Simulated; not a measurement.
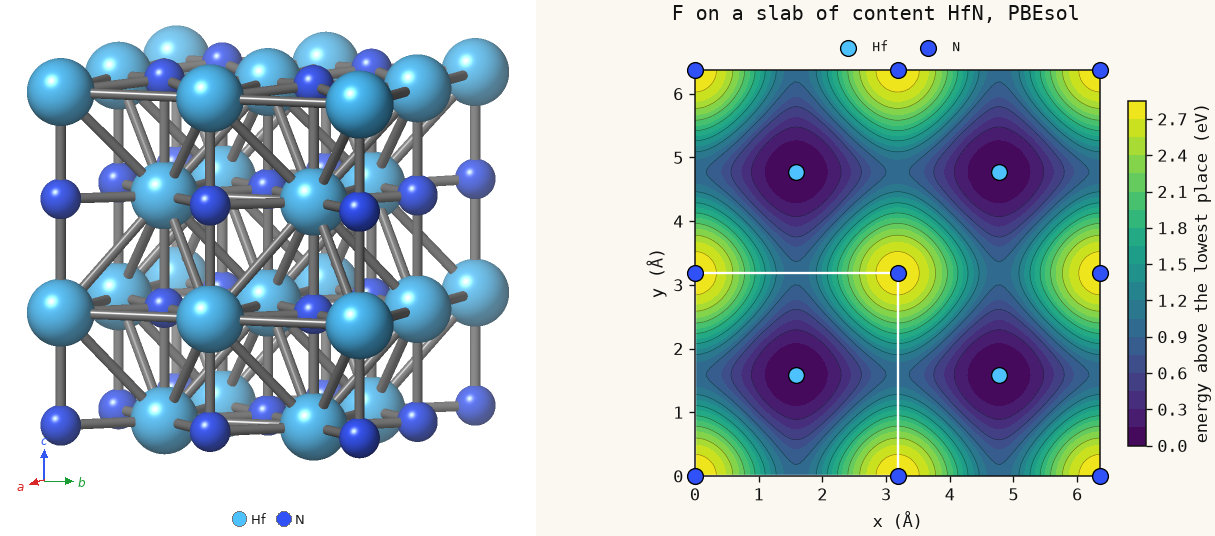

The plot gives the computed energy of the adatom over the surface cell, seen from above for F on a slab of content HfN. The map is interpolated from a 6×6 grid and repeated; circles mark the atoms within 1 Å of the top, the white lines the surface cell, whose origin is the highest atom. The clean slab (repeated in the plane, vacuum cut away) is drawn beside the plot.

The given structure:
```
CELL_PARAMETERS angstrom
3.18310 0.00000 0.00000
0.00000 3.18310 0.00000
0.00000 0.00000 23.75230
ATOMIC_POSITIONS crystal
Hf 0.50000 0.50000 0.35786
N 0.00000 0.00000 0.35786
Hf 0.00000 0.00000 0.45262
N 0.50000 0.50000 0.45262
Hf 0.50000 0.50000 0.54722
N 0.00000 0.00000 0.54840
Hf 0.00000 0.00000 0.63835
N 0.50000 0.50000 0.64509
```

How it was computed, with an electronic-structure code: energy and height of an adatom over a grid of places on the top face of the given rigid slab, only its height relaxed, places count in fractions of the surface's own cell from its highest atom, energies count from the lowest place, plane waves with PAW datasets, Γ-centred k mesh. Level: PBEsol, no spin polarisation.

- wave cutoff: 420 eV
- k mesh: 9×9×1
- occupations: Gaussian
- smearing width: 0.1 eV
- boundary: dipole corrected
- surface cell: (1, 1)

### Where does the adatom sit lowest, and where highest?

The lowest grid place is (0.5, 0.5) in fractions of the surface cell, with the adatom 1.73 Å high; the highest is (0, 0), 2.84 eV above it, at a height of 1.96 Å.

### What adsorption energy does the calculation give at the best place?

The adsorption energy at the lowest place is −4.99 eV, counted from the clean slab and the free adsorbate.

Limits of the calculation: no spin polarisation, a magnetic state may lie lower; xc potential rough in thin density.

Run times: 11 timed runs behind this (PBEsol relaxation; inputs of 8 to 9 atoms) took 97 s to 4.3 min of wall time each (median 2.3 min), on 2 threads of Arm Neoverse V1 or Arm Neoverse V2. Launch command: `dft run input.yaml --threads 2 --pin off --max-ram 5120MiB --backend cpu --events-out ev --progress --plain --runs-dir out`. The hosts were shared with other jobs. The program was a development build.
